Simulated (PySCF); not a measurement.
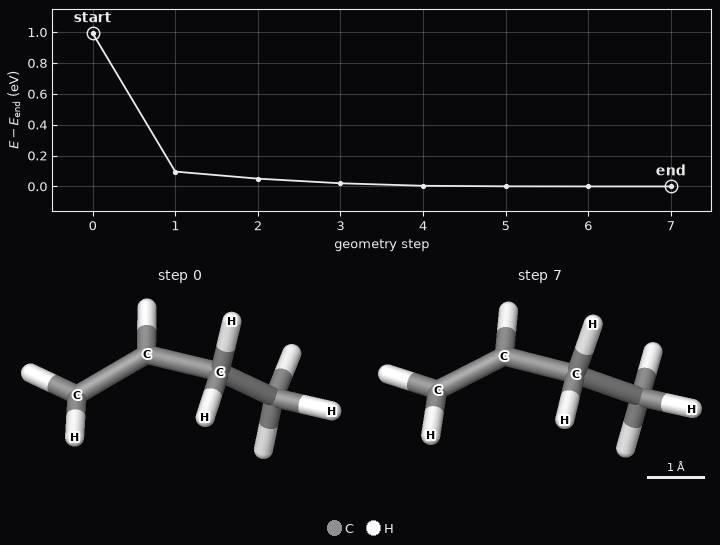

First and last geometry of a relaxation of C₄H₈, with the history of the run. A stick model, seen from a free direction.

The start comes from MMFF94s. Its atoms were then displaced at random by about 0.03 Å.

The calculation used PySCF, PBE0-D3(BJ)/def2-SVP geometry optimisation, gas phase. 

Read the history and describe the run.

Answer. It converged. A C atom moves most after the best rigid fit: 0.12 Å. By element the largest moves are C 0.12 Å, H 0.08 Å. Near-neighbour distances that change, for instance: C–C 1.393 → 1.526 Å, C–C 1.435 → 1.334 Å, C–H 1.024 → 1.095 Å, C–H 1.164 → 1.100 Å. Bond angles that change, for instance: H–C–H 127.3° → 117.0°, C–C–H 120.7° → 111.0°, C–C–H 118.5° → 108.9°. The energy falls by 0.993 eV in 7 geometry steps. Cost: 18 s on 1 thread of Arm Neoverse V2 (shared host).
